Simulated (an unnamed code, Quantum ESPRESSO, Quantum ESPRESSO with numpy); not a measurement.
# Cd2SeS (invented, CuAu-ordered zincblende type): band edges in two programs, part 3 of 5

Wanted: the same band-edge quantities of Cd2SeS (invented, CuAu-ordered zincblende type) from two programs at one cell.

Quantum ESPRESSO 7.5 and the unnamed code; DFT PBE, scalar-relativistic, plane waves, GBRV ultrasoft pseudopotentials (the session's first sound run).

So far, gap on the ground-state mesh (eV): step 2 (ground state, Quantum ESPRESSO) 0.684.

**4. Effective masses, Quantum ESPRESSO**

The curvature is taken from levels at small steps around each extremum, in 13 directions and at two step lengths.

Input file bands.in:

```
&CONTROL
  verbosity = 'high'
  calculation = 'bands'
  prefix      = 'x'
  outdir      = './tmp'
  pseudo_dir  = './pseudo'
/
&SYSTEM
  nbnd = 28
  ibrav       = 0
  nat         = 4
  ntyp        = 3
  ecutwfc     = 40.0
  ecutrho     = 240.0
  occupations = 'fixed'
/
&ELECTRONS
  diago_full_acc = .true.
  diago_thr_init = 1.0d-9
  conv_thr         = 1.0d-12
  mixing_beta      = 0.7
  electron_maxstep = 100
/
ATOMIC_SPECIES
 S      32.0600  S.upf
 Se     78.9710  Se.upf
 Cd    112.4140  Cd.upf
CELL_PARAMETERS angstrom
     4.284436359    0.000000000    0.000000000
     0.000000000    4.284436359    0.000000000
     0.000000000    0.000000000    6.058352114
ATOMIC_POSITIONS crystal
 S      0.000000000   0.000000000   0.000000000
 Se     0.500000000   0.500000000   0.500000000
 Cd     0.000000000   0.500000000   0.238028910
 Cd     0.500000000   0.000000000   0.761971090
K_POINTS crystal
 159
   0.000000000  0.000000000  0.000000000 1
   0.005455114  0.000000000  0.000000000 1
   0.000000000  0.005455114  0.000000000 1
   0.000000000  0.000000000  0.007713733 1
   0.003857348  0.003857348  0.000000000 1
   0.003857348 -0.003857348  0.000000000 1
   0.003857348  0.000000000  0.005454433 1
   0.003857348  0.000000000 -0.005454433 1
      [... 151 more points cut here ...]
```

Run with:

```console
> OMP_NUM_THREADS=1 mpirun -n 4 pw.x -nk 4 -in bands.in > bands.out
```

What it wrote:

```text
[banner, memory and clock lines left out]
Program PWSCF v.7.5

     Atomic positions and unit cell read from directory:
     ./tmp/x.save/

     Message from routine setup:
     using ibrav=0 with symmetry is DISCOURAGED, use correct ibrav instead

     G-vector sticks info

     bravais-lattice index     =            0
     lattice parameter (alat)  =       8.0964  a.u.
     unit-cell volume          =     750.4789 (a.u.)^3
     number of atoms/cell      =            4
     number of atomic types    =            3
     number of electrons       =        36.00
     number of Kohn-Sham states=           28
     kinetic-energy cutoff     =      40.0000  Ry
     charge density cutoff     =     240.0000  Ry
     Exchange-correlation= SLA  PW   PBE  PBE
                           (   1   4   3   4   0   0   0)

     celldm(1)=   8.096411  celldm(2)=   0.000000  celldm(3)=   0.000000
     celldm(4)=   0.000000  celldm(5)=   0.000000  celldm(6)=   0.000000

     crystal axes: (cart. coord. in units of alat)
               a(1) = (   1.000000   0.000000   0.000000 )
               a(2) = (   0.000000   1.000000   0.000000 )
               a(3) = (   0.000000   0.000000   1.414037 )

     reciprocal axes: (cart. coord. in units 2 pi/alat)
               b(1) = (  1.000000  0.000000  0.000000 )
               b(2) = (  0.000000  1.000000  0.000000 )
               b(3) = (  0.000000  0.000000  0.707195 )

     PseudoPot. # 1 for S  read from file:
     ./pseudo/S.upf
     Pseudo is Ultrasoft + core correction, Zval =  6.0
     Using radial grid of  907 points,  6 beta functions with:
                l(1) =   0
                l(2) =   0
                l(3) =   1
                l(4) =   1
                l(5) =   2
                l(6) =   2
     Q(r) pseudized with  8 coefficients,  rinner =    1.300   1.300   1.300
                                                       1.300   1.300

     PseudoPot. # 2 for Se read from file:
     ./pseudo/Se.upf
     Pseudo is Ultrasoft + core correction, Zval =  6.0
     Using radial grid of  877 points,  6 beta functions with:
                l(1) =   0
                l(2) =   0
                l(3) =   1
                l(4) =   1
                l(5) =   2
                l(6) =   2
     Q(r) pseudized with  8 coefficients,  rinner =    1.300   1.300   1.300
                                                       1.300   1.300

     PseudoPot. # 3 for Cd read from file:
     ./pseudo/Cd.upf
     Pseudo is Ultrasoft + core correction, Zval = 12.0
     Using radial grid of  889 points,  6 beta functions with:
                l(1) =   0
                l(2) =   0
                l(3) =   1
                l(4) =   1
                l(5) =   2
                l(6) =   2
     Q(r) pseudized with  6 coefficients,  rinner =    1.000   1.000   1.000
                                                       1.000   1.000

     atomic species   valence    mass     pseudopotential
     S                 6.00    32.06000     S ( 1.00)
     Se                6.00    78.97100     Se( 1.00)
     Cd               12.00   112.41400     Cd( 1.00)

      8 Sym. Ops. (no inversion) found

   Cartesian axes

     site n.     atom                  positions (alat units)
         1        S      tau(   1) = (   0.0000000   0.0000000   0.0000000  )
         2        Se     tau(   2) = (   0.5000000   0.5000000   0.7070186  )
         3        Cd     tau(   3) = (   0.0000000   0.5000000   0.3365817  )
         4        Cd     tau(   4) = (   0.5000000   0.0000000   1.0774554  )

   Crystallographic axes

     site n.     atom                  positions (cryst. coord.)
         1        S      tau(   1) = (  0.0000000  0.0000000  0.0000000  )
         2        Se     tau(   2) = (  0.5000000  0.5000000  0.5000000  )
         3        Cd     tau(   3) = (  0.0000000  0.5000000  0.2380289  )
         4        Cd     tau(   4) = (  0.5000000  0.0000000  0.7619711  )

     number of k points=   159
                       cart. coord. in units 2pi/alat
        k(    1) = (   0.0000000   0.0000000   0.0000000), wk =   0.0125786
        k(    2) = (   0.0054551   0.0000000   0.0000000), wk =   0.0125786
        k(    3) = (   0.0000000   0.0054551   0.0000000), wk =   0.0125786
        k(    4) = (   0.0000000   0.0000000   0.0054551), wk =   0.0125786
        k(    5) = (   0.0038573   0.0038573   0.0000000), wk =   0.0125786
        k(    6) = (   0.0038573  -0.0038573   0.0000000), wk =   0.0125786
        [...]

                       cryst. coord.
        k(    1) = (   0.0000000   0.0000000   0.0000000), wk =   0.0125786
        k(    2) = (   0.0054551   0.0000000   0.0000000), wk =   0.0125786
        k(    3) = (   0.0000000   0.0054551   0.0000000), wk =   0.0125786
        k(    4) = (   0.0000000   0.0000000   0.0077137), wk =   0.0125786
        k(    5) = (   0.0038573   0.0038573   0.0000000), wk =   0.0125786
        k(    6) = (   0.0038573  -0.0038573   0.0000000), wk =   0.0125786
        [...]

     Dense  grid:    47029 G-vectors     FFT dimensions: (  40,  40,  60)

     Smooth grid:    25739 G-vectors     FFT dimensions: (  36,  36,  48)

     Check: negative core charge=   -0.000001

     The potential is recalculated from file :
     ./tmp/x.save/charge-density

     negative rho (up, down):  4.399E-02 0.000E+00
     Starting wfcs are   26 randomized atomic wfcs +    2 random wfcs

     Band Structure Calculation
     Davidson diagonalization with overlap

     Computing kpt #:     1  of    40 on this pool

     Computing kpt #:     2  of    40 on this pool

     Computing kpt #:     3  of    40 on this pool

     Computing kpt #:     4  of    40 on this pool

     Computing kpt #:     5  of    40 on this pool

     Computing kpt #:     6  of    40 on this pool

     Computing kpt #:     7  of    40 on this pool

     Computing kpt #:     8  of    40 on this pool

     Computing kpt #:     9  of    40 on this pool

     Computing kpt #:    10  of    40 on this pool

     Computing kpt #:    11  of    40 on this pool

     Computing kpt #:    12  of    40 on this pool

     Computing kpt #:    13  of    40 on this pool

     Computing kpt #:    14  of    40 on this pool

     Computing kpt #:    15  of    40 on this pool

     Computing kpt #:    16  of    40 on this pool

[...]
Computing kpt #:    33  of    40 on this pool

     Computing kpt #:    34  of    40 on this pool

     Computing kpt #:    35  of    40 on this pool

     Computing kpt #:    36  of    40 on this pool

     Computing kpt #:    37  of    40 on this pool

     Computing kpt #:    38  of    40 on this pool

     Computing kpt #:    39  of    40 on this pool

     Computing kpt #:    40  of    40 on this pool

     ethr =  1.00E-09,  avg # of iterations = 40.2

     End of band structure calculation

          k = 0.0000 0.0000 0.0000 (  3227 PWs)   bands (ev):

    -7.3580  -6.8794  -2.7985  -2.7985  -2.7961  -2.6133  -2.5344  -2.5344
    -2.4331  -2.4323  -2.3675  -2.0698   1.0501   3.1116   3.1116   4.8514
     4.8978   4.8978   5.5820   8.2950   8.8284  11.0774  11.0774  11.0833
    13.7883  14.9845  14.9845  15.1386

          k = 0.0055 0.0000 0.0000 (  3227 PWs)   bands (ev):

    -7.3580  -6.8794  -2.7985  -2.7985  -2.7961  -2.6133  -2.5344  -2.5344
    -2.4330  -2.4323  -2.3675  -2.0697   1.0501   3.1110   3.1117   4.8511
     4.8945   4.8977   5.5852   8.2958   8.8289  11.0768  11.0776  11.0837
    13.7878  14.9829  14.9835  15.1399

          k = 0.0000 0.0055 0.0000 (  3227 PWs)   bands (ev):

    -7.3580  -6.8794  -2.7985  -2.7985  -2.7961  -2.6133  -2.5344  -2.5344
    -2.4330  -2.4323  -2.3675  -2.0697   1.0501   3.1110   3.1117   4.8511
     4.8945   4.8977   5.5852   8.2958   8.8289  11.0768  11.0776  11.0837
    13.7878  14.9829  14.9835  15.1399

          k = 0.0000 0.0000 0.0055 (  3227 PWs)   bands (ev):

    -7.3580  -6.8795  -2.7985  -2.7985  -2.7961  -2.6133  -2.5344  -2.5344
    -2.4331  -2.4323  -2.3675  -2.0700   1.0505   3.1118   3.1118   4.8485
     4.8975   4.8975   5.5851   8.2953   8.8285  11.0779  11.0779  11.0824
    13.7875  14.9832  14.9832  15.1399

     [... levels at further points cut ...]
          k = 0.0315-0.5315-0.3851 (  3193 PWs)   bands (ev):

    -7.0272  -6.9605  -2.7182  -2.7119  -2.6913  -2.6904  -2.4122  -2.4079
    -2.4042  -2.4022  -2.1807  -2.1015   0.6644   0.8708   3.8744   4.0917
     4.1764   4.4063   7.4239   7.6296  11.3600  11.4599  11.6187  11.6553
    11.8988  12.4553  15.1358  15.3606

     XML data file, pseudopotentials, collected wavefunctions
```

This step gave:

- gap: 0.6842 eV
- least direct gap at the extrema: 0.6842 eV

Principal masses from central differences at 0.008 and 0.03 1/Å; none where several bands meet, where no mass tensor could be fitted or where the gap at the point is too small for a parabola; 0.04 and 0.08 1/Å away from Γ, extrapolated to zero step, since the plane-wave count jumps with k. Band extrema:

```
      band  point  k1    k2   k3  valleys in the zone  degeneracy  E - E_VBM (eV)  direct gap there (eV)  m1 (m_e)  m2 (m_e)  m3 (m_e)  DOS mass of one valley (m_e)  conductivity mass (m_e)  non-parabolicity (1/eV)
conduction      Γ   0     0    0                    1           1          0.6842                 0.6842    0.0774    0.0774    0.0802                        0.0783                   0.0783                      1.4
   valence      Γ   0     0    0                    1           2               0                 0.6842         -         -         -                             -                        -                        -
   valence      R   0  -0.5  0.5                    2           1         -0.4557                  2.919     0.227      2.98        18                           2.3                    0.627                        -
```

Cartesian directions of the cell. Directional masses, by row:

```
      band  point  branch from the edge  offset from the edge (eV)  m along 100 (m_e)  m along 010 (m_e)  m along 001 (m_e)  m along 110 (m_e)  m along 101 (m_e)  m along 011 (m_e)  m along 111 (m_e)
conduction      Γ                     1                          0             0.0774             0.0774             0.0802             0.0774             0.0788             0.0788             0.0783
   valence      Γ                     1                          0               3.64               3.64              0.796               0.75               1.31               1.31              0.764
   valence      Γ                     2                          0             0.0741             0.0741              0.796             0.0804               0.14               0.14              0.117
   valence      Γ                     3                     0.0463              0.769              0.769             0.0836               0.77              0.146              0.146              0.198
   valence      R                     1                          0              0.227               2.99                 17              0.422              0.449               5.09              0.628
```

The refined gap is 0.684 eV, within a few meV of the value on the ground-state mesh.

**5. Transport from the interpolated bands, Quantum ESPRESSO**

The bands are interpolated by star functions and summed on a fine mesh. With rigid bands and one relaxation time τ, the Seebeck coefficient is free of τ and the conductivities scale with it.

This step: DFT PBE, scalar-relativistic, plane waves, GBRV ultrasoft pseudopotentials (Quantum ESPRESSO with numpy post-processing).

This step gave:

```yaml
hole_density_of_states_mass_at_300_k: 1.79 m_e, all valleys
electron_density_of_states_mass_at_300_k: 0.0901 m_e, all valleys; rough where light
gap_used: 0.6842 eV
```

Mean of the diagonal. The Seebeck coefficient by n-type doping:

```csv
n-type doping (cm^-3),300 K (μV/K),600 K (μV/K),900 K (μV/K)
1.0e17,-,-458,-274
1.0e18,-,-282,-300
3.0e18,-,-197,-247
1.0e19,-,-118,-164
3.0e19,-,-69.9,-103
1.0e20,-20.3,-40.7,-61.5
3.0e20,-12.1,-27.5,-
1.0e21,-,-,-
```

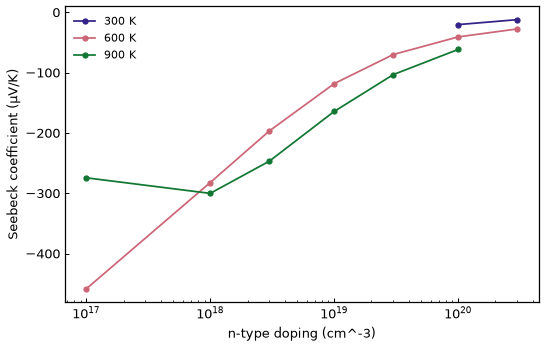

Seebeck coefficient against n-type doping.

Mean of the diagonal. Seebeck coefficient against p-type doping:

| p-type doping (cm^-3) | 300 K (μV/K) | 600 K (μV/K) | 900 K (μV/K) |
| --- | --- | --- | --- |
| 1.0e17 | 782 | 308 | -242 |
| 1.0e18 | 584 | 680 | 37.7 |
| 3.0e18 | 489 | 595 | 440 |
| 1.0e19 | 387 | 493 | 526 |
| 3.0e19 | 297 | 399 | 453 |
| 1.0e20 | 206 | 299 | 353 |
| 3.0e20 | 134 | 212 | 262 |
| 1.0e21 | 70.2 | 127 | 170 |

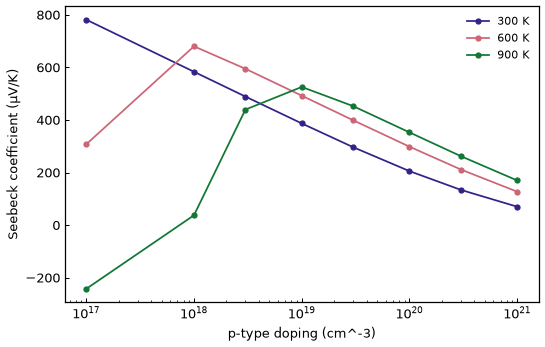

Seebeck coefficient, plotted against p-type doping.

The hot, lightly doped rows show conduction by both carriers. Its onset is set by the gap, which a semilocal level does not get right.

Settings: bands on 14×14×10 points, 1381 star functions (5 a point), sums on 81×81×55; no shift of the gap.

**6. Deformation potentials, Quantum ESPRESSO**

Levels of different cells share no zero. Differences between bands need none; single edges are taken against the potential at the nuclei.

Numbers from this step:

| Property | Result |
| --- | --- |
| modulus for uniform scaling (Voigt) | 50.2 GPa |
| conduction volume potential | -3.574 eV, from the electrostatic potential at the nuclei |
| valence volume potential | -1.527 eV, from the electrostatic potential at the nuclei |
| longitudinal constants | 77.2, 77.2, 61.8 GPa, along x, y and z of the run's Cartesian frame, ions relaxed |
| bulk modulus | 50.2 GPa |
| volume deformation potential of the gap | -2.047 eV, dE_gap/dlnV |
| pressure coefficient of the gap | 40.8 meV/GPa |

Central differences at +-0.01; hydro per unit volume strain; mean over a degenerate set; potential at the nuclei: smooth potential under a Gaussian of 0.2 Å, mean over atoms; neither reference gives absolute potentials; axial rows are left out, since a level close to the edge can cross it under strain. Deformation, by row:

```csv
strain,band,point,kx (Å⁻¹),ky (Å⁻¹),kz (Å⁻¹),"dE/d(strain), from the electrostatic potential at the nuclei (eV)",the same from the deepest semicore band (eV),lowest branch less the mean (eV),highest branch less the mean (eV)
hydro,conduction,Γ,0,0,0,-3.574,-,-,-
hydro,valence,Γ,0,0,0,-1.527,-,0,0
```

One per cent more volume, by uniform scaling, moves the gap of 0.68 eV by -20 meV.

[end of part 3 of 5]

[Launcher and loader lines and one remark on files are left out of these logs.]

[Logs are printed without paths, hosts, clocks, repeated set-up lines and the standing remarks that a program may print on its own settings, such as how far it seeks lower states.]

[Hosts, paths, dates, database ids (printed as entryN), source tags and the programs' standing remarks are cut or masked in the printed files.]
